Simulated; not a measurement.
Run report: SiNH₄Cl, geometry relaxation

- system: SiNH₄Cl
- method: RKS PBE0-D4/cc-pVDZ

The input holds or restrains some coordinates. It belongs to a series of runs on one base structure; here: pulled along the bonds that form and break, towards end A.

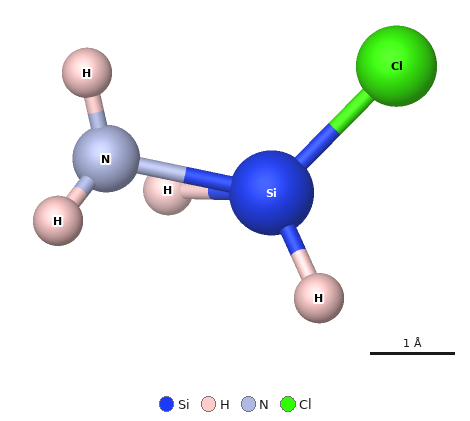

The input geometry (ball-and-stick view, seen at a tilt).

**The input**
```yaml
crystal:
  periodic: [false, false, false]
  atoms:
    - { symbol: Si, position_ang: [0.0, 0.0, 0.0] }
    - { symbol: H, position_ang: [0.8198, 0.0, 1.4434] }
    - { symbol: "N", position_ang: [1.9526, 0.0, 0.5176] }
    - { symbol: H, position_ang: [2.4509, -0.918, 0.3369] }
    - { symbol: H, position_ang: [2.4539, 0.918, 0.3453] }
    - { symbol: Cl, position_ang: [-1.0032, 1.7381, -0.7093] }
    - { symbol: H, position_ang: [-0.6877, -1.1914, -0.4862] }
basis:
  gaussian: { orbitals: cc-pVDZ }
hamiltonian:
  xc: pbe0
  dispersion: d4
relax:
  f_tol: 0.15
  max_steps: 25
  restrain:
    - { distance: [1, 2], at: 2.26, k: 30.0 }
    - { distance: [0, 1], at: 1.46, k: 30.0 }
    - { distance: [0, 2], at: 1.82, k: 30.0 }
```

Run on 1 thread of Arm Neoverse V1, 24 GiB of memory available, shared host.

Launch command:
```bash
dft run input.yaml --threads 1 --pin off --max-ram 2048MiB --backend cpu --events-out ev --progress --plain --runs-dir out
```

**Log**
```
The last accepted step is kept in [file] (removed where the run ends without a failure and the disk answers)
Engine: dft, aarch64-unknown-linux-gnu
Functional definition: PBE0
  parameter a = 0.25
  parameter kappa = 0.804
  parameter beta = 0.06672455060314922
  exchange = (1 - a)*pbe_x(kappa = kappa, mu = beta*pi^2/3) + a*exact_x
  correlation = pbe_c(beta = beta)
781 factors; integrals over basis functions are off by at most 4.7e-4 eV
mean field evaluation 1: about -21939.0947 eV, gradient 4.9e1 eV
mean field evaluation 2: about -21918.1492 eV, gradient 9.7e1 eV
mean field evaluation 4: about -21944.1712 eV, gradient 4.2e0 eV
mean field evaluation 8: about -21944.2440 eV, gradient 8.5e-2 eV
mean field evaluation 16: about -21944.2441 eV, gradient 1.3e-5 eV
mean field -21944.24410745 eV, -806.4360966058 hartree, gradient 1.3e-5 eV, S^2 0.000000; 0 other end points of the search recorded, 0 dependent functions left out
the calculation of the forces begins
reference -21944.24413254 eV, -806.4360975279 hartree; 21, 21 occupied and 49, 49 virtual orbitals, 781 factors
relax step   1: F+E_penalty+E_count = -21944.34742187 eV  Δ(F+E_penalty+E_count) = +0.000e0 eV  max|allowed force component| = 3.874e0 eV/Å  E_restraint = 10.72836756 eV  max|allowed force component, restraints' pulls added| = 2.343e1 eV/Å  Δτ_max = 0.0000 Å  (27 SCF iters, accepted)
  distance H 1 - N 2 = 1.4630 Å
  distance Si 0 - H 1 = 1.6600 Å
  distance Si 0 - N 2 = 2.0200 Å
these checks for a lower state are left out or cut short: starts, cluster_reference, orbital_swaps, neighbouring_geometries, increment
781 factors; integrals over basis functions are off by at most 4.8e-4 eV
mean field -21945.26074578 eV, -806.4734573753 hartree, gradient 8.6e-5 eV, S^2 0.000000; 0 other end points of the search recorded, 0 dependent functions left out
[... from here on the field's lines of each further geometry are left out, up to the last ...]
relax step   2: F+E_penalty+E_count = -21945.36260892 eV  Δ(F+E_penalty+E_count) = -1.015e0 eV  max|allowed force component| = 2.694e0 eV/Å  E_restraint = 4.08684893 eV  max|allowed force component, restraints' pulls added| = 1.509e1 eV/Å  Δτ_max = 0.1949 Å  (30 SCF iters, accepted)
relax step   3: F+E_penalty+E_count = -21946.35425362 eV  Δ(F+E_penalty+E_count) = -9.916e-1 eV  max|allowed force component| = 2.556e0 eV/Å  E_restraint = 0.71981029 eV  max|allowed force component, restraints' pulls added| = 7.222e0 eV/Å  Δτ_max = 0.1949 Å  (33 SCF iters, accepted)
relax step   4: F+E_penalty+E_count = -21947.47064648 eV  Δ(F+E_penalty+E_count) = -1.116e0 eV  max|allowed force component| = 1.850e0 eV/Å  E_restraint = 0.07395589 eV  max|allowed force component, restraints' pulls added| = 1.850e0 eV/Å  Δτ_max = 0.1940 Å  (27 SCF iters, accepted)
relax step   5: F+E_penalty+E_count = -21947.72084871 eV  Δ(F+E_penalty+E_count) = -2.502e-1 eV  max|allowed force component| = 3.152e0 eV/Å  E_restraint = 0.19606480 eV  max|allowed force component, restraints' pulls added| = 3.152e0 eV/Å  Δτ_max = 0.1954 Å  (27 SCF iters, accepted)
relax step   6: F+E_penalty+E_count = -21947.82077812 eV  Δ(F+E_penalty+E_count) = -9.993e-2 eV  max|allowed force component| = 1.847e0 eV/Å  E_restraint = 0.09757863 eV  max|allowed force component, restraints' pulls added| = 5.233e-1 eV/Å  Δτ_max = 0.2000 Å  (25 SCF iters, accepted)
relax step   7: F+E_penalty+E_count = -21947.87730849 eV  Δ(F+E_penalty+E_count) = -5.653e-2 eV  max|allowed force component| = 2.150e0 eV/Å  E_restraint = 0.10336440 eV  max|allowed force component, restraints' pulls added| = 7.079e-1 eV/Å  Δτ_max = 0.2000 Å  (25 SCF iters, accepted)
relax step   8: F+E_penalty+E_count = -21947.89915914 eV  Δ(F+E_penalty+E_count) = -2.185e-2 eV  max|allowed force component| = 2.072e0 eV/Å  E_restraint = 0.08203488 eV  max|allowed force component, restraints' pulls added| = 1.434e0 eV/Å  Δτ_max = 0.1955 Å  (26 SCF iters, accepted)
relax step   9: F+E_penalty+E_count = -21948.06698207 eV  Δ(F+E_penalty+E_count) = -1.678e-1 eV  max|allowed force component| = 2.089e0 eV/Å  E_restraint = 0.08226258 eV  max|allowed force component, restraints' pulls added| = 6.180e-1 eV/Å  Δτ_max = 0.2000 Å  (26 SCF iters, accepted)
relax step  10: F+E_penalty+E_count = -21948.12493455 eV  Δ(F+E_penalty+E_count) = -5.795e-2 eV  max|allowed force component| = 1.815e0 eV/Å  E_restraint = 0.07652966 eV  max|allowed force component, restraints' pulls added| = 6.899e-1 eV/Å  Δτ_max = 0.1426 Å  (27 SCF iters, accepted)
relax step  11: F+E_penalty+E_count = -21948.17234340 eV  Δ(F+E_penalty+E_count) = -4.741e-2 eV  max|allowed force component| = 1.461e0 eV/Å  E_restraint = 0.07532999 eV  max|allowed force component, restraints' pulls added| = 2.456e-1 eV/Å  Δτ_max = 0.0896 Å  (28 SCF iters, accepted)
relax step  12: F+E_penalty+E_count = -21948.15913608 eV  Δ(F+E_penalty+E_count) = +1.321e-2 eV  max|allowed force component| = 1.647e0 eV/Å  E_restraint = 0.05857759 eV  max|allowed force component, restraints' pulls added| = 3.169e-1 eV/Å  Δτ_max = 0.0519 Å  (26 SCF iters, accepted)
the calculation of the forces begins
reference -21948.06291117 eV, -806.5764350540 hartree; 21, 21 occupied and 49, 49 virtual orbitals, 781 factors
relax step  13: F+E_penalty+E_count = -21948.16914614 eV  Δ(F+E_penalty+E_count) = -1.001e-2 eV  max|allowed force component| = 1.566e0 eV/Å  E_restraint = 0.06750190 eV  max|allowed force component, restraints' pulls added| = 2.922e-2 eV/Å  Δτ_max = 0.0107 Å  (23 SCF iters, accepted)
  distance H 1 - N 2 = 2.3028 Å
  distance Si 0 - H 1 = 1.4569 Å
  distance Si 0 - N 2 = 1.7685 Å
```

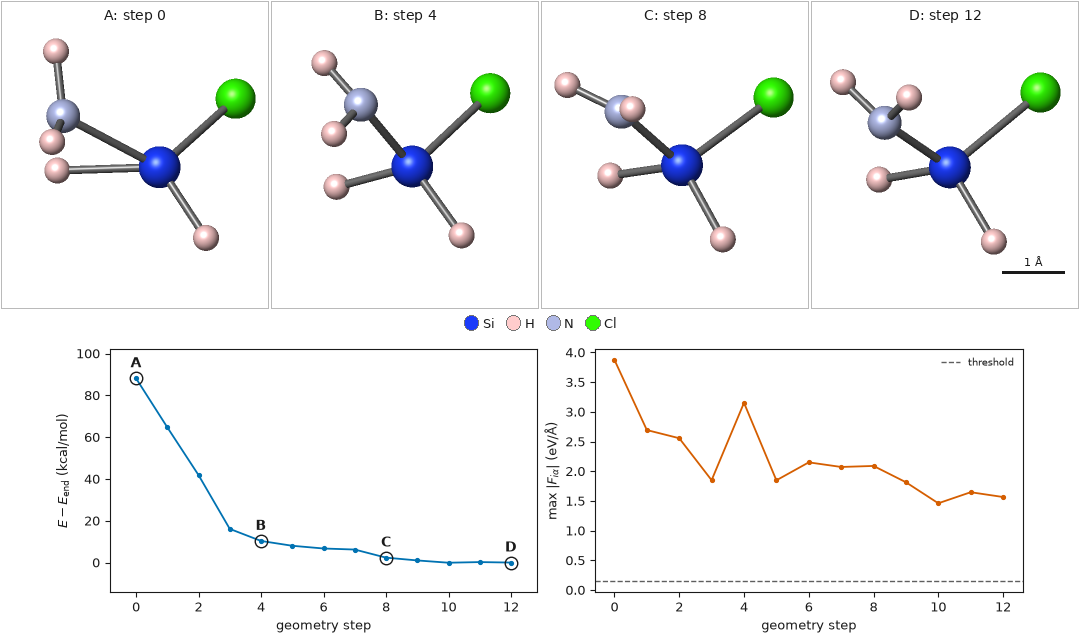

Frames of the restrained relaxation (ball-and-stick view, seen at a tilt) above the curves, on which the letters mark them (the first geometry is step 0 here and step 1 in the log).

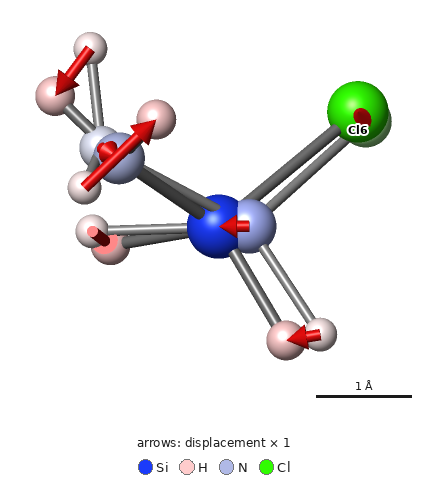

Start (faint) and end (solid) with the displacements as red arrows, at true length (ball-and-stick view, seen at a tilt). The two geometries are laid on each other by the best rigid fit. After 12 geometry steps the energy has fallen by 88.1 kcal/mol. Largest force component: 3.9 eV/Å at the start, 1.6 eV/Å at the end. The largest move after the best rigid fit is that of H4, 1.05 Å. By element the largest moves are H 1.05 Å, Cl 0.46 Å, Si 0.32 Å, N 0.31 Å. Among the contacts that change: Si1–N3 2.020 → 1.768 Å, Si1–H2 1.660 → 1.457 Å, N3–H4 1.060 → 1.018 Å, Si1–Cl6 2.128 → 2.093 Å. Among the angles that change: H2–Si1–N3 45.6° → 90.6°, H4–N3–H5 120.0° → 108.6°, N3–Si1–H7 122.8° → 111.7°. (Atoms are counted from 1 in the order of the input.)

```
781 factors; integrals over basis functions are off by at most 7.6e-4 eV
mean field -21948.06288701 eV, -806.5764341663 hartree, gradient 2.4e-5 eV, S^2 0.000000; 1 other end points of the search recorded, 0 dependent functions left out
the calculation of the forces begins
reference -21948.06291117 eV, -806.5764350540 hartree; 21, 21 occupied and 49, 49 virtual orbitals, 781 factors
Total energy: -21948.16917030 eV, -806.5803400050 hartree
Atom 0 at     0.174963    -0.010885     0.270419 Å, force     1.566281    -0.154407     0.095753 eV/Å
Atom 1 at     0.178434     0.324442     1.688238 Å, force    -0.972895     0.278760     0.705242 eV/Å
Atom 2 at     1.932639    -0.204532     0.293259 Å, force    -0.568599    -0.125843    -0.794728 eV/Å
Atom 3 at     2.446636    -0.371584    -0.569886 Å, force    -0.005127    -0.005079    -0.005495 eV/Å
Atom 4 at     2.401546     0.534019     0.812816 Å, force    -0.008081     0.005675     0.007757 eV/Å
Atom 5 at    -0.638194     1.532829    -0.886058 Å, force    -0.005822     0.005896    -0.004366 eV/Å
Atom 6 at    -0.509723    -1.257588    -0.161090 Å, force    -0.005758    -0.005003    -0.004163 eV/Å
Dipole moment:     0.301455    -0.111039     0.033846 e Å
```

**Trajectory as extended XYZ (Å, eV, eV/Å), 13 frames, from step=1 to step=13**
```
7
Properties=species:S:1:pos:R:3:forces:R:3 step=1 energy=-21944.34742
Si    0.0000    0.0000    0.0000    0.6171   1.0775   3.8744
H     0.8198    0.0000    1.4434   -1.9573   0.1834  -0.1689
N     1.9526    0.0000    0.5176    0.4219  -0.1848  -1.7745
H     2.4509   -0.9180    0.3369    0.0647   1.5751  -0.2447
H     2.4539    0.9180    0.3453   -0.0754  -1.5392  -0.0968
Cl   -1.0032    1.7381   -0.7093    0.6905  -0.4746  -0.4146
H    -0.6877   -1.1914   -0.4862    0.2385  -0.6374  -1.1748
7
Properties=species:S:1:pos:R:3:forces:R:3 step=2 energy=-21945.36261
Si    0.0536    0.0067    0.0796    1.9375   0.5381   2.3732
H     0.6442    0.0028    1.5278   -2.6935   0.2252   0.1456
N     2.0021   -0.0014    0.3895   -1.4080  -0.0139  -1.5556
H     2.4730   -0.9143    0.3235    0.4408   0.9812  -0.5658
H     2.4737    0.9138    0.3345    0.3389  -1.0182  -0.3302
Cl   -0.9871    1.7244   -0.7112    0.8660  -0.8268   0.1979
H    -0.6732   -1.1854   -0.4960    0.5183   0.1144  -0.2651
7
Properties=species:S:1:pos:R:3:forces:R:3 step=3 energy=-21946.35425
Si    0.1394    0.0096    0.1255    1.9215   0.1275   1.2647
H     0.4678    0.0100    1.6104   -2.3704   0.2328   0.1806
N     2.0305   -0.0010    0.2625   -2.5560   0.1265  -1.8194
H     2.4855   -0.9049    0.3085    0.5467   0.4646  -0.3072
H     2.4849    0.9039    0.3267    0.5042  -0.5389  -0.0920
Cl   -0.9646    1.7017   -0.6979    1.0781  -0.9611   0.5186
H    -0.6572   -1.1725   -0.4880    0.8759   0.5485   0.2547
7
Properties=species:S:1:pos:R:3:forces:R:3 step=4 energy=-21947.47065
Si    0.1997   -0.0047    0.1761    1.0433   0.1349   0.5501
H     0.2953    0.0496    1.6600   -1.5779   0.0947   0.3889
N     1.9780    0.0085    0.0760    0.2407  -0.1027  -1.0372
H     2.4636   -0.9090    0.2826   -0.5233   1.8495  -0.2719
H     2.4536    0.9102    0.3459   -0.4730  -1.7544  -0.2140
Cl   -0.8450    1.6614   -0.6424    0.6748  -0.4820   0.3194
H    -0.5588   -1.1693   -0.4505    0.6154   0.2599   0.2647
7
Properties=species:S:1:pos:R:3:forces:R:3 step=5 energy=-21947.72085
Si    0.1855   -0.0203    0.2096    1.2962   0.1411  -0.0401
H     0.2663    0.1083    1.6590   -1.3713   0.0447   0.9440
N     1.9239    0.0339   -0.0086   -2.7636   1.4552  -2.5512
H     2.3832   -0.7804    0.1594    1.8864  -3.1519   0.5146
H     2.3561    0.7850    0.4430    0.8720   1.4513   0.9415
Cl   -0.6863    1.6718   -0.6365   -0.0322  -0.1242   0.0432
H    -0.4424   -1.2515   -0.3781    0.1126   0.1838   0.1480
7
Properties=species:S:1:pos:R:3:forces:R:3 step=6 energy=-21947.82078
Si    0.1670    0.0131    0.1835    1.8474   0.0843   0.5361
H     0.2344    0.1537    1.6281   -1.3693   0.2059   1.0009
N     1.9298    0.0766    0.0426   -0.4034  -0.6398  -1.2867
H     2.4251   -0.8090   -0.0087    0.0001   0.0614  -0.2426
H     2.4650    0.7276    0.6006   -0.2062   0.1469   0.2256
Cl   -0.7754    1.6361   -0.6908   -0.0732   0.0533  -0.1271
H    -0.4595   -1.2514   -0.3076    0.2047   0.0880  -0.1061
7
Properties=species:S:1:pos:R:3:forces:R:3 step=7 energy=-21947.87731
Si    0.1394    0.0224    0.2605    2.1498  -0.0245  -0.5868
H     0.2722    0.2520    1.6845   -1.3311   0.1944   1.0678
N     1.8873    0.0899    0.0254   -0.0877  -0.4424  -0.5250
H     2.3978   -0.7668   -0.1963   -0.1378   0.3299  -0.1177
H     2.3839    0.6135    0.7435   -0.0398  -0.1544  -0.0846
Cl   -0.7337    1.5971   -0.7669   -0.3189   0.0804   0.0445
H    -0.3607   -1.2614   -0.3031   -0.2345   0.0166   0.2018
7
Properties=species:S:1:pos:R:3:forces:R:3 step=8 energy=-21947.89916
Si    0.1525    0.0397    0.2246    2.0722  -0.0445  -0.0161
H     0.2345    0.3271    1.6417   -1.1817   0.2092   1.0156
N     1.9134    0.1082    0.0665    0.8776  -1.0917  -0.2711
H     2.4220   -0.7171   -0.3506   -0.6565   1.4342   0.5385
H     2.4393    0.4954    0.8891   -0.7820  -0.6632  -1.1539
Cl   -0.8005    1.5727   -0.7926   -0.1962   0.0343  -0.1319
H    -0.3749   -1.2793   -0.2310   -0.1335   0.1216   0.0188
7
Properties=species:S:1:pos:R:3:forces:R:3 step=9 energy=-21948.06698
Si    0.1568    0.0287    0.2401    2.0894  -0.1196   0.1365
H     0.1910    0.3621    1.6571   -1.0033   0.2155   0.7594
N     1.9193   -0.0168    0.1741   -0.4777  -0.7110  -0.8988
H     2.4865   -0.5763   -0.4771   -0.3380   0.6180   0.3930
H     2.4574    0.4684    0.8884   -0.1180  -0.1464  -0.2530
Cl   -0.7842    1.5421   -0.8322   -0.1055   0.0893  -0.1525
H    -0.4405   -1.2617   -0.2028   -0.0469   0.0541   0.0154
7
Properties=species:S:1:pos:R:3:forces:R:3 step=10 energy=-21948.12493
Si    0.1795    0.0175    0.2639    1.8150  -0.3355   0.1968
H     0.2028    0.3481    1.6853   -0.9584   0.2534   0.6634
N     1.9362   -0.1282    0.2460   -1.4292  -0.2891  -0.2493
H     2.4726   -0.4471   -0.5360    0.4405  -0.0023  -0.5055
H     2.4394    0.4837    0.8705    0.1986   0.1437  -0.0006
Cl   -0.7391    1.4809   -0.8752   -0.1146   0.4584  -0.2153
H    -0.5051   -1.2081   -0.2068    0.0480  -0.2285   0.1104
7
Properties=species:S:1:pos:R:3:forces:R:3 step=11 energy=-21948.17234
Si    0.1776   -0.0088    0.2696    1.4609   0.0108   0.0332
H     0.1749    0.3378    1.6820   -0.9583   0.2681   0.7543
N     1.9315   -0.1996    0.2922   -0.4184  -0.1577  -0.8823
H     2.4535   -0.3652   -0.5667   -0.0541  -0.0578  -0.0229
H     2.4302    0.5066    0.8269   -0.1114   0.0621   0.0741
Cl   -0.6706    1.5238   -0.8897    0.0779  -0.0462   0.0448
H    -0.5108   -1.2479   -0.1665    0.0034  -0.0792  -0.0013
7
Properties=species:S:1:pos:R:3:forces:R:3 step=12 energy=-21948.15914
Si    0.1735   -0.0096    0.2699    1.6471  -0.2136   0.1201
H     0.1818    0.3205    1.6910   -0.9851   0.2794   0.6648
N     1.9364   -0.2051    0.2963   -0.7243  -0.1288  -0.7815
H     2.4475   -0.3794   -0.5667    0.0224   0.0150  -0.0179
H     2.3985    0.5431    0.8081    0.0208   0.0047  -0.0036
Cl   -0.6392    1.5349   -0.8855   -0.0022   0.0068   0.0020
H    -0.5122   -1.2578   -0.1655    0.0214   0.0364   0.0160
7
Properties=species:S:1:pos:R:3:forces:R:3 step=13 energy=-21948.16915
Si    0.1750   -0.0109    0.2704    1.5663  -0.1544   0.0958
H     0.1784    0.3244    1.6882   -0.9729   0.2788   0.7052
N     1.9326   -0.2045    0.2933   -0.5686  -0.1258  -0.7947
H     2.4466   -0.3716   -0.5699   -0.0051  -0.0051  -0.0055
H     2.4015    0.5340    0.8128   -0.0081   0.0057   0.0078
Cl   -0.6382    1.5328   -0.8861   -0.0058   0.0059  -0.0044
H    -0.5097   -1.2576   -0.1611   -0.0058  -0.0050  -0.0042
```

**Results in brief**

- outcome: converged under the restraints of the input
- total energy: −21948.1692 eV
- mean-field energy: −21948.0629 eV
- largest force (length of the vector) at the end, held atoms and coordinates included: 1.577 eV/Å
- wall time: 37 s
- peak memory: 0.14 GiB
